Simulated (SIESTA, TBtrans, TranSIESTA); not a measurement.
# Green-function transport: 11 atomic layers of GaAs(001), As-terminated, between Al(100) leads (relaxed at zero bias, lead layers held), part 3 of 4

Aim: how much does the transmission of 11 atomic layers of GaAs(001), As-terminated, between Al(100) leads (relaxed at zero bias, lead layers held) hang on the level of theory, and what does each level cost? The current runs along the third cell vector; the first and last atoms are layers of the leads.

SIESTA 5.4.2, TranSIESTA 5.4.2 and TBtrans 5.4.2; PBE, numerical atomic orbitals (DZP), PseudoDojo norm-conserving files converted to PSML; other levels are named step by step (the session's first sound run).

So far, transmission at the Fermi level: step 5 (transmission at zero bias) 0.0358. Also open channels of the lead: step 5 3.17.

### Step 7. T(E) at 0 V, case periodic cell

This step: PBE, numerical atomic orbitals (DZP), PseudoDojo norm-conserving files converted to PSML; Hamiltonian of the periodic cell between leads' self-energies (TBtrans 5.4.2).

The input, TBT.fdf:

```
TS.Voltage 0 eV
TBT.HS DEV.TSHS
%block TBT.k
  12 0 0 0.0
  0 12 0 0.0
  0 0 1 0.0
%endblock TBT.k
%block TBT.Contour.line
  from -0.62 eV to 0.62 eV
  delta 0.04 eV
  method mid-rule
%endblock TBT.Contour.line
TBT.T.Bulk true
TBT.DOS.Gf true
TBT.T.Eig 0
TBT.Elecs.Eta 0.0001 eV
%include DEV.fdf
```

Run with:

```console
OMP_NUM_THREADS=1 mpirun -n 4 tbtrans TBT.fdf > periodic.tbt0.out
```

The program printed:

```text
[set-up: chosen lines alone; mixer, timer, moment and ruler lines and repeats of a warning are left out throughout]
                           *  WELCOME TO TBtrans  *
reinit: Reading from file TBT.fdf
reinit: System Label: DEV
tbt: Number of transport k-points = 74
tbt: Electronic temperature (reference)             =  300.0000 K
tbt: No applied bias
tbt:           >> Electrodes <<
tbt: >> Left
tbt:   Chemical shift                               =    0.000000 eV
tbt:   Electronic temperature                       =  300.000000 K
[...]
tbt:   Electronic temperature                       =  300.000000 K
tbt:   Electrode self-energy imaginary Eta          =  0.1000E-03 eV
ts:              >> TBtrans contour <<
 Left principal cell is perfect!
 Right principal cell is perfect!
Region (21): [A]-device
  [ 9 -- 29 ]
  [ 1 -- 8 ]
  [ 9 -- 14 ]
  [ 30 -- 37 ]
  [ 23 -- 29 ]
Region (4): [TRI] device region
tbt: [memory] sum of electrode and sparse: 25.405 MB
tbt: Estimated file size of DEV.TBT.nc: 4.725 MB
[...]
Currents (ensure entire Fermi function window):
Left -> Right, V [V] / I [A]:  0.00000     V /  0.00000     A
Left -> Right, V [V] / P [W]:  0.00000     V /  0.00000     W
```

The job ended after 87 s (4 MPI ranks of Arm Neoverse V1, shared host; peak memory 0.27 GiB).

One spin. The transmission by energy, zero at the Fermi level:

| energy (eV) | transmission |
| --- | --- |
| -0.600 | 0.0190 |
| -0.520 | 0.0177 |
| -0.440 | 0.0219 |
| -0.400 | 0.0320 |
| -0.320 | 0.0371 |
| -0.240 | 0.0493 |
| -0.160 | 0.0536 |
| -0.120 | 0.0415 |
| -0.040 | 0.0344 |
| 0.000 | 0.0341 |
| 0.040 | 0.0345 |
| 0.120 | 0.0655 |
| 0.160 | 0.0465 |
| 0.240 | 0.0429 |
| 0.320 | 0.0641 |
| 0.360 | 0.0685 |
| 0.400 | 0.0629 |
| 0.440 | 0.0607 |
| 0.520 | 0.0553 |
| 0.600 | 0.0638 |

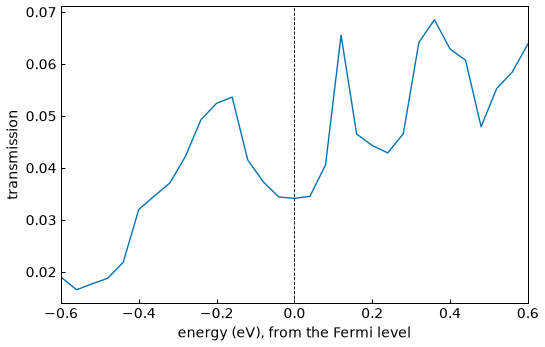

Transmission, plotted against energy.

The conductance is 0.0358 G0, 4.4 % under that of the case PBE, DZP. Per area that is a resistance of 0.0589 Ω µm².

### Step 8. The junction at zero bias, case basis SZP, periodic cell

This step: PBE, numerical atomic orbitals (SZP), PseudoDojo norm-conserving files converted to PSML; periodic run of the junction (SIESTA 5.4.2).

Changed here: basis SZP, periodic cell. A smaller basis is cheaper as a rule and a larger one more complete; the conductance shows what that is worth. The electrode was run again at this level first.

The input, DEV.fdf:

```
SystemLabel DEV
NumberOfAtoms 37
NumberOfSpecies 3
%block ChemicalSpeciesLabel
  1 13 Al
  2 33 As
  3 31 Ga
%endblock ChemicalSpeciesLabel
LatticeConstant 1.0 Ang
%block LatticeVectors
  4.040000 0.000000 0.000000
  0.000000 4.040000 0.000000
  0.000000 0.000000 41.574798
%endblock LatticeVectors
AtomicCoordinatesFormat Ang
%block AtomicCoordinatesAndAtomicSpecies
  0.000000 0.000000 1.010000 1
  2.020000 2.020000 1.010000 1
  2.020000 0.000000 3.030000 1
  0.000000 2.020000 3.030000 1
  0.000000 0.000000 5.050000 1
  2.020000 2.020000 5.050000 1
  2.020000 0.000000 7.070000 1
  0.000000 2.020000 7.070000 1
  0.000000 0.000000 8.905680 1
  2.020000 2.020000 9.001085 1
  2.020000 -0.000000 10.766076 1
  -0.000000 2.020000 10.946999 1
  0.000002 0.000000 12.643014 2
  2.020001 -0.000000 14.186917 3
  2.020002 2.020001 15.590541 2
  -0.000005 2.020001 17.000628 3
  0.000005 -0.000001 18.391754 2
  2.020001 0.000001 19.777039 3
  2.020001 2.020002 21.164723 2
  0.000001 2.019998 22.553290 3
  -0.000003 0.000002 23.956597 2
  2.020002 -0.000001 25.367189 3
  2.020003 2.019998 26.918635 2
  2.020000 -0.000000 28.796144 1
  0.000000 2.020000 28.616652 1
  0.000000 0.000000 30.570980 1
  2.020000 2.020000 30.670156 1
  2.020000 0.000000 32.539417 1
  0.000000 2.020000 32.554793 1
  0.000000 0.000000 34.504798 1
  2.020000 2.020000 34.504798 1
  2.020000 0.000000 36.524798 1
  0.000000 2.020000 36.524798 1
  0.000000 0.000000 38.544798 1
  2.020000 2.020000 38.544798 1
  2.020000 0.000000 40.564798 1
  0.000000 2.020000 40.564798 1
%endblock AtomicCoordinatesAndAtomicSpecies
XC.Functional GGA
XC.Authors PBE
PAO.BasisSize SZP
PAO.EnergyShift 0.01 Ry
PAO.SplitNorm 0.15
Mesh.Cutoff 250 Ry
ElectronicTemperature 300 K
Spin non-polarized
MaxSCFIterations 200
SCF.MustConverge true
SCF.DM.Tolerance 0.0001
SCF.H.Tolerance 0.001 eV
SCF.Mixer.Method Pulay
SCF.Mixer.Weight 0.05
SCF.Mixer.History 10
WriteMullikenPop 1
%block kgrid.MonkhorstPack
  6 0 0 0.0
  0 6 0 0.0
  0 0 2 0.0
%endblock kgrid.MonkhorstPack
%block TS.Elecs
  Left
  Right
%endblock TS.Elecs
%block TS.Elec.Left
  HS ELEC.TSHS
  DM-init bulk
  chemical-potential Left
  semi-inf-direction -A3
  electrode-position 1
  bulk true
  Eta 0.0001 eV
  Out-of-core true
  tbt.Out-of-core false
%endblock TS.Elec.Left
%block TS.Elec.Right
  HS ELEC.TSHS
  DM-init bulk
  chemical-potential Right
  semi-inf-direction +A3
  electrode-position end -1
  bulk true
  Eta 0.0001 eV
  Out-of-core true
  tbt.Out-of-core false
%endblock TS.Elec.Right
%block TS.ChemPots
  Left
  Right
%endblock TS.ChemPots
%block TS.ChemPot.Left
  mu V/2
  contour.eq
    begin
      C-Left
      T-Left
    end
%endblock TS.ChemPot.Left
%block TS.Contour.C-Left
  part circle
  from -60.0 eV + V/2 to -10 kT + V/2
  points 40
  method g-legendre
%endblock TS.Contour.C-Left
%block TS.Contour.T-Left
  part tail
  from prev to inf
  points 10
  method g-fermi
%endblock TS.Contour.T-Left
%block TS.ChemPot.Right
  mu -V/2
  contour.eq
    begin
      C-Right
      T-Right
    end
%endblock TS.ChemPot.Right
%block TS.Contour.C-Right
  part circle
  from -60.0 eV - V/2 to -10 kT - V/2
  points 40
  method g-legendre
%endblock TS.Contour.C-Right
%block TS.Contour.T-Right
  part tail
  from prev to inf
  points 10
  method g-fermi
%endblock TS.Contour.T-Right
TS.Elecs.Neglect.Principal true
TS.Contours.Eq.Pole 2.5 eV
%block TS.Contours.nEq
  neq
%endblock TS.Contours.nEq
%block TS.Contour.nEq.neq
  part line
  from -|V|/2 - 5 kT to |V|/2 + 5 kT
  delta 0.02 eV
  method mid-rule
%endblock TS.Contour.nEq.neq
Diag.ParallelOverK true
SaveElectrostaticPotential true
DM.UseSaveDM true
SolutionMethod diagon
TS.HS.Save true
```

Run with:

```console
OMP_NUM_THREADS=1 mpirun -n 4 siesta DEV.fdf > szp.scf0.out
```

The program printed:

```text
[...]
initatomlists: Number of atoms, orbitals, and projectors:     37   388   666
siesta: k-grid: Number of k-points = 46
Attempting to read DM from file... Failed...
InitMesh: MESH = 40 x 40 x 400 = 640000
[...]
iscf     Eharris(eV)        E_KS(eV)     FreeEng(eV)     dDmax    Ef(eV) dHmax(eV)
[...]
scf:   25   -29339.814531   -29339.814531   -29339.840227  0.000043 -4.168773  0.001185
   scf:   26   -29339.814531   -29339.814531   -29339.840227  0.000020 -4.168738  0.001072
   scf:   27   -29339.814531   -29339.814531   -29339.840228  0.000024 -4.168698  0.001197
   scf:   28   -29339.814532   -29339.814531   -29339.840228  0.000019 -4.168665  0.000999
[...]
SCF Convergence by DM+H criterion
max |DM_out - DM_in|         :     0.0000193583
max |H_out - H_in|      (eV) :     0.0009990320
SCF cycle converged after 28 iterations
siesta:         Total =  -29339.814531
siesta:         Fermi =      -4.168665
Job completed
```

The job ended after 2.7 min (4 MPI ranks; peak memory 1.5 GiB).

Counted from each run's Fermi level, the end layer's on-site energies lie 0.068 eV from those of the bulk electrode, a step that scatters a little. The largest force on an atom between the electrode layers is 0.43 eV/Å.

### Step 9. Transmission at zero bias, case basis SZP, periodic cell

This step: PBE, numerical atomic orbitals (SZP), PseudoDojo norm-conserving files converted to PSML; Hamiltonian of the periodic cell between leads' self-energies (TBtrans 5.4.2).

TBT.fdf is that of step 7.

Run with:

```console
OMP_NUM_THREADS=1 mpirun -n 4 tbtrans TBT.fdf > szp.tbt0.out
```

The program printed:

```text
[set-up: chosen lines alone; mixer, timer, moment and ruler lines and repeats of a warning are left out throughout]
                           *  WELCOME TO TBtrans  *
reinit: Reading from file TBT.fdf
reinit: System Label: DEV
tbt: Number of transport k-points = 74
tbt: Electronic temperature (reference)             =  300.0000 K
tbt: No applied bias
tbt:           >> Electrodes <<
tbt: >> Left
tbt:   Chemical shift                               =    0.000000 eV
tbt:   Electronic temperature                       =  300.000000 K
[...]
tbt:   Electronic temperature                       =  300.000000 K
tbt:   Electrode self-energy imaginary Eta          =  0.1000E-03 eV
ts:              >> TBtrans contour <<
 Left principal cell is perfect!
 Right principal cell is perfect!
Region (21): [A]-device
  [ 9 -- 29 ]
  [ 1 -- 8 ]
  [ 9 -- 14 ]
  [ 30 -- 37 ]
  [ 23 -- 29 ]
Region (4): [TRI] device region
tbt: [memory] sum of electrode and sparse: 15.582 MB
tbt: Estimated file size of DEV.TBT.nc: 3.429 MB
[...]
Currents (ensure entire Fermi function window):
Left -> Right, V [V] / I [A]:  0.00000     V /  0.00000     A
Left -> Right, V [V] / P [W]:  0.00000     V /  0.00000     W
```

Run time: 33 s. Hardware: 4 MPI ranks; peak memory 0.26 GiB.

One spin. The transmission by energy, zero at the Fermi level:

| energy (eV) | transmission |
| --- | --- |
| -0.600 | 0.0186 |
| -0.520 | 0.0144 |
| -0.440 | 0.0176 |
| -0.400 | 0.0213 |
| -0.320 | 0.0334 |
| -0.240 | 0.0510 |
| -0.160 | 0.0506 |
| -0.120 | 0.0413 |
| -0.040 | 0.0306 |
| 0.000 | 0.0303 |
| 0.040 | 0.0309 |
| 0.080 | 0.0427 |
| 0.120 | 0.0394 |
| 0.160 | 0.0373 |
| 0.240 | 0.0394 |
| 0.320 | 0.0653 |
| 0.400 | 0.0575 |
| 0.440 | 0.0567 |
| 0.520 | 0.0504 |
| 0.600 | 0.0571 |

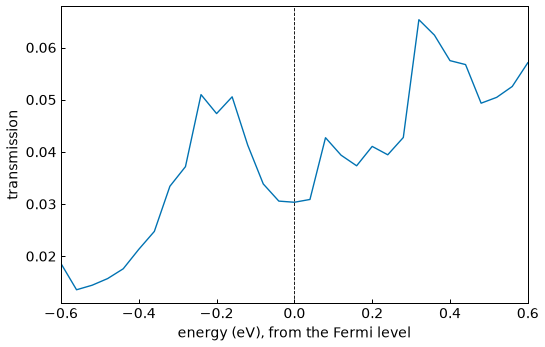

Transmission, plotted against energy.

The conductance is 0.0321 G0, 14 % under that of the case PBE, DZP. Per area that is a resistance of 0.0656 Ω µm².

### Step 10. The junction at zero bias, case functional LDA, periodic cell

This step: LDA, numerical atomic orbitals (DZP), PseudoDojo norm-conserving files converted to PSML; periodic run of the junction (SIESTA 5.4.2).

Changed here: functional LDA, periodic cell. The functional moves the levels of the channel against the Fermi level. The electrode was run again at this level first.

DEV.fdf, as its differences from that of step 8:

```diff
@@ -54,5 +54,5 @@
 %endblock AtomicCoordinatesAndAtomicSpecies
-XC.Functional GGA
-XC.Authors PBE
-PAO.BasisSize SZP
+XC.Functional LDA
+XC.Authors PW92
+PAO.BasisSize DZP
 PAO.EnergyShift 0.01 Ry
```

Run with:

```console
OMP_NUM_THREADS=1 mpirun -n 4 siesta DEV.fdf > lda.scf0.out
```

The program printed:

```text
[...]
initatomlists: Number of atoms, orbitals, and projectors:     37   536   666
siesta: k-grid: Number of k-points = 46
Attempting to read DM from file... Failed...
InitMesh: MESH = 40 x 40 x 400 = 640000
[...]
iscf     Eharris(eV)        E_KS(eV)     FreeEng(eV)     dDmax    Ef(eV) dHmax(eV)
[...]
scf:   21   -29351.750317   -29351.750315   -29351.775952  0.000063 -4.413815  0.002614
   scf:   22   -29351.750316   -29351.750316   -29351.775953  0.000049 -4.413755  0.002155
   scf:   23   -29351.750318   -29351.750317   -29351.775954  0.000075 -4.413656  0.001110
   scf:   24   -29351.750318   -29351.750317   -29351.775954  0.000034 -4.413620  0.000913
[...]
SCF Convergence by DM+H criterion
max |DM_out - DM_in|         :     0.0000335563
max |H_out - H_in|      (eV) :     0.0009132779
SCF cycle converged after 24 iterations
siesta:         Total =  -29351.750317
siesta:         Fermi =      -4.413620
Job completed
```

Elapsed: 4.2 min, on 4 MPI ranks; peak memory 1.8 GiB.

Counted from each run's Fermi level, the end layer's on-site energies lie 0.069 eV from those of the bulk electrode, a step that scatters a little.

### Step 11. T(E) at 0 V, case functional LDA, periodic cell

This step: LDA, numerical atomic orbitals (DZP), PseudoDojo norm-conserving files converted to PSML; Hamiltonian of the periodic cell between leads' self-energies (TBtrans 5.4.2).

TBT.fdf is that of step 9.

Run with:

```console
OMP_NUM_THREADS=1 mpirun -n 4 tbtrans TBT.fdf > lda.tbt0.out
```

The program printed:

```text
[set-up: chosen lines alone; mixer, timer, moment and ruler lines and repeats of a warning are left out throughout]
                           *  WELCOME TO TBtrans  *
reinit: Reading from file TBT.fdf
reinit: System Label: DEV
tbt: Number of transport k-points = 74
tbt: Electronic temperature (reference)             =  300.0000 K
tbt: No applied bias
tbt:           >> Electrodes <<
tbt: >> Left
tbt:   Chemical shift                               =    0.000000 eV
tbt:   Electronic temperature                       =  300.000000 K
[...]
tbt:   Electronic temperature                       =  300.000000 K
tbt:   Electrode self-energy imaginary Eta          =  0.1000E-03 eV
ts:              >> TBtrans contour <<
 Left principal cell is perfect!
 Right principal cell is perfect!
Region (21): [A]-device
  [ 9 -- 29 ]
  [ 1 -- 8 ]
  [ 9 -- 14 ]
  [ 30 -- 37 ]
  [ 23 -- 29 ]
Region (4): [TRI] device region
tbt: [memory] sum of electrode and sparse: 25.388 MB
tbt: Estimated file size of DEV.TBT.nc: 4.725 MB
[...]
Currents (ensure entire Fermi function window):
Left -> Right, V [V] / I [A]:  0.00000     V /  0.00000     A
Left -> Right, V [V] / P [W]:  0.00000     V /  0.00000     W
```

The job ended after 87 s (4 MPI ranks; peak memory 0.28 GiB).

One spin. Table of transmission by energy, zero at the Fermi level:

| energy (eV) | transmission |
| --- | --- |
| -0.600 | 0.0261 |
| -0.520 | 0.0242 |
| -0.440 | 0.0340 |
| -0.400 | 0.0365 |
| -0.320 | 0.0439 |
| -0.240 | 0.0586 |
| -0.160 | 0.0668 |
| -0.120 | 0.0495 |
| -0.040 | 0.0443 |
| 0.000 | 0.0466 |
| 0.040 | 0.0439 |
| 0.120 | 0.0545 |
| 0.160 | 0.0658 |
| 0.240 | 0.0504 |
| 0.320 | 0.0764 |
| 0.360 | 0.0811 |
| 0.400 | 0.0719 |
| 0.440 | 0.0725 |
| 0.520 | 0.0680 |
| 0.600 | 0.0762 |

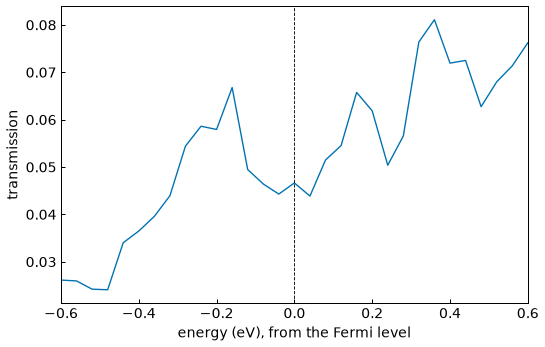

Transmission against energy.

The conductance is 0.0462 G0, 23 % over that of the case PBE, DZP. Per area that is a resistance of 0.0456 Ω µm².

### Step 12. The junction at zero bias

This step: PBE, numerical atomic orbitals (DZP), PseudoDojo norm-conserving files converted to PSML; periodic run of the junction (SIESTA 5.4.2).

 The transverse mesh named in this case acts in the transmission step alone.

DEV.fdf, as its differences from that of step 10:

```diff
@@ -54,4 +54,4 @@
 %endblock AtomicCoordinatesAndAtomicSpecies
-XC.Functional LDA
-XC.Authors PW92
+XC.Functional GGA
+XC.Authors PBE
 PAO.BasisSize DZP
```

Run with:

```console
OMP_NUM_THREADS=1 mpirun -n 4 siesta DEV.fdf > dense.scf0.out
```

The program printed:

```text
[...]
initatomlists: Number of atoms, orbitals, and projectors:     37   536   666
siesta: k-grid: Number of k-points = 46
Attempting to read DM from file... Failed...
InitMesh: MESH = 40 x 40 x 400 = 640000
[...]
iscf     Eharris(eV)        E_KS(eV)     FreeEng(eV)     dDmax    Ef(eV) dHmax(eV)
[...]
scf:   25   -29349.935088   -29349.935087   -29349.960168  0.000116 -4.177190  0.001014
   scf:   26   -29349.935087   -29349.935087   -29349.960168  0.000027 -4.177150  0.001117
   scf:   27   -29349.935087   -29349.935087   -29349.960168  0.000018 -4.177117  0.001103
   scf:   28   -29349.935087   -29349.935087   -29349.960168  0.000017 -4.177086  0.000612
[...]
SCF Convergence by DM+H criterion
max |DM_out - DM_in|         :     0.0000173554
max |H_out - H_in|      (eV) :     0.0006121814
SCF cycle converged after 28 iterations
siesta:         Total =  -29349.935087
siesta:         Fermi =      -4.177086
Job completed
```

Wall time 5 min (4 MPI ranks); peak memory 1.8 GiB.

Counted from each run's Fermi level, the end layer's on-site energies lie 0.065 eV from those of the bulk electrode, a step that scatters a little.

(Continued in part 4 of 4.)

[Logs are printed without paths, hosts, clocks, repeated set-up lines and the standing remarks that a program may print on its own settings, such as how far it seeks lower states.]

[Hosts, paths, dates, database ids (printed as entryN), source tags and the programs' standing remarks are cut or masked in the printed files.]

[The hand estimate by Mott's formula is printed only where it lies within 25 % of the full integral.]
